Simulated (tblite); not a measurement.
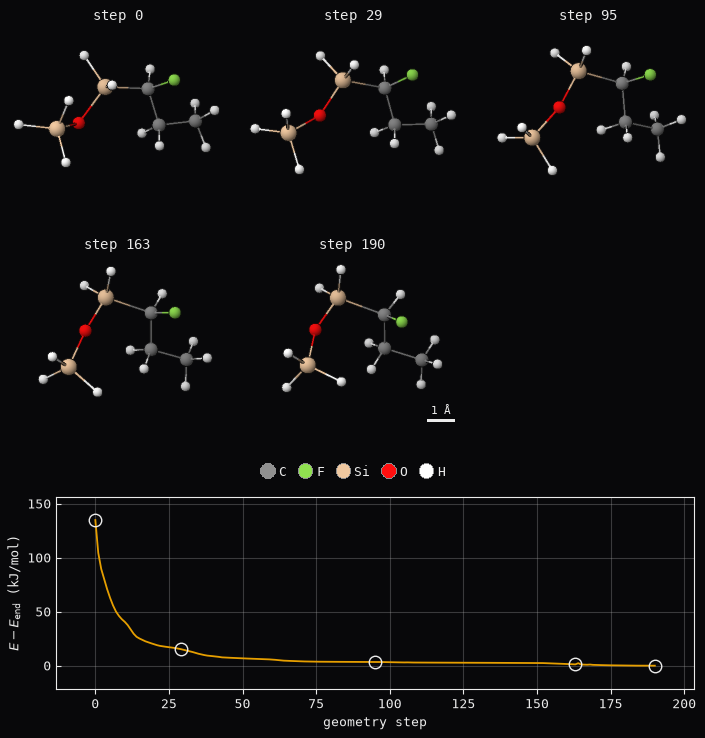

Frames of a relaxation of C$_{3}$H$_{11}$FOSi$_{2}$, marked on the history of the run. A ball-and-stick model, seen at a tilt.

Method: GFN2-xTB geometry optimisation, gas phase (tblite 0.8.0). 

What happens along the run?

Answer. After 190 geometry steps the energy has fallen by 134.9 kJ/mol. The largest move after the best rigid fit is that of an H atom, 1.92 Å. Largest moves by element: H 1.92 Å, O 1.10 Å, F 0.76 Å, Si 0.71 Å, C 0.52 Å. Among the contacts that change: Si–Si 2.745 → 3.180 Å, O–Si 1.735 → 1.630 Å, C–Si 1.823 → 1.921 Å, O–Si 1.709 → 1.612 Å. Bond angles that change, for instance: Si–O–Si 105.7° → 157.6°, O–Si–H 112.2° → 103.9°, H–Si–H 107.8° → 115.5°. Among other motions, groups turn about O–Si by about 110°, O–Si by about 105°, C–Si by about 70°. The run took 2.4 s on 1 thread of Arm Neoverse N1, with other jobs on the host. From step 0 to 29: an H atom moves most (0.95 Å), energy −119.5 kJ/mol. From step 29 to 95: an H atom moves most (0.85 Å), energy −11.9 kJ/mol. From step 95 to 163: H atoms move most (0.67 Å), energy −2.24 kJ/mol. From step 163 to 190: F and H atoms move most (0.54 Å), energy −1.20 kJ/mol.

```json
{"step": "0", "E − E(0), kJ/mol": "0.00"}
{"step": "1", "E − E(0), kJ/mol": "-30.50"}
{"step": "2", "E − E(0), kJ/mol": "-45.30"}
{"step": "3", "E − E(0), kJ/mol": "-54.69"}
{"step": "4", "E − E(0), kJ/mol": "-63.97"}
{"step": "5", "E − E(0), kJ/mol": "-71.99"}
{"step": "6", "E − E(0), kJ/mol": "-79.01"}
{"step": "7", "E − E(0), kJ/mol": "-84.71"}
{"step": "8", "E − E(0), kJ/mol": "-88.72"}
{"step": "9", "E − E(0), kJ/mol": "-91.84"}
{"step": "10", "E − E(0), kJ/mol": "-94.28"}
{"step": "19", "E − E(0), kJ/mol": "-114.19"}
{"step": "29", "E − E(0), kJ/mol": "-119.53"}
{"step": "38", "E − E(0), kJ/mol": "-125.54"}
{"step": "48", "E − E(0), kJ/mol": "-127.85"}
{"step": "57", "E − E(0), kJ/mol": "-128.80"}
{"step": "67", "E − E(0), kJ/mol": "-130.56"}
{"step": "76", "E − E(0), kJ/mol": "-131.20"}
{"step": "86", "E − E(0), kJ/mol": "-131.34"}
{"step": "95", "E − E(0), kJ/mol": "-131.44"}
{"step": "105", "E − E(0), kJ/mol": "-131.89"}
{"step": "114", "E − E(0), kJ/mol": "-132.04"}
{"step": "124", "E − E(0), kJ/mol": "-132.13"}
{"step": "133", "E − E(0), kJ/mol": "-132.22"}
{"step": "143", "E − E(0), kJ/mol": "-132.26"}
{"step": "152", "E − E(0), kJ/mol": "-132.46"}
{"step": "162", "E − E(0), kJ/mol": "-133.52"}
{"step": "171", "E − E(0), kJ/mol": "-134.27"}
{"step": "181", "E − E(0), kJ/mol": "-134.82"}
{"step": "190", "E − E(0), kJ/mol": "-134.87"}
```
